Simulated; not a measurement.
The Cl³⁺ ion; electrons: [Ne] 3s2 3p1 4p1 (high spin). Theory: non-relativistic Kohn-Sham, BLYP, spin-polarised, spherical densities, point nucleus (computed with the in-house radial solver).

Wanted: the number of electrons inside radius r (solid) and the radial density 4πr²ρ (dashed).

The count levels off at 14 electrons. Half of them lie within 0.435 bohr, 90 % within 1.88 bohr and 99 % within 4.67 bohr. The radial density has a minimum at 0.153 bohr, where the count stands at 2.2; this parts the shells that the density resolves.

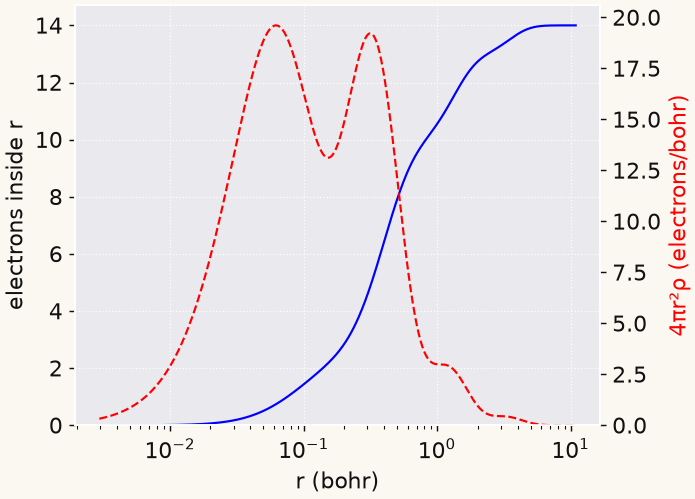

The run behind this took 0.1 s of wall time on one thread (processor not recorded).
